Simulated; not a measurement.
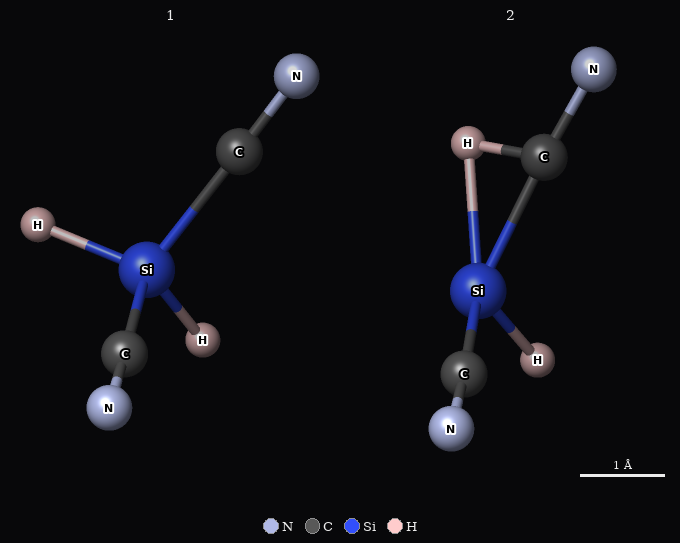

Two geometries of C2H2N2Si, drawn at one scale. One is the start of a relaxation, the other its converged end. Style: ball-and-stick. Shown from a free direction.

The calculation used UKS r2SCANh-D4/def2-SVP. Settings: collinear spin; force threshold 0.02 eV/Å; at most 50 steps.

**Which one is relaxed?**

Structure 1 is the relaxed one. The run was meant to prepare an end point of a later path (hydrogen shift) calculation, from a guessed geometry; whether the relaxed structure still is that end point isn't judged here. Over 12 geometry steps the energy falls by 3.801 eV. Largest force component: 4.2 eV/Å at the start, 0.015 eV/Å at the end. The largest move after the best rigid fit is that of an H atom, 1.46 Å. By element the largest moves are H 1.46 Å, N 0.58 Å, C 0.47 Å, Si 0.28 Å. Among the contacts that change: C–H 1.090 → 2.715 Å, H–Si 1.803 → 1.480 Å, C–N 1.221 → 1.160 Å, C–Si 1.794 → 1.849 Å. Bonds break: C–H (1.09 → 2.72 Å). Bond angles that change, for instance: C–Si–H 35.3° → 108.8°, C–Si–H 132.9° → 109.1°, C–Si–C 114.0° → 107.4°. The run took 43 s on 2 threads of AMD EPYC 9R14 (Zen 4) (shared host), peak memory 0.3 GiB.
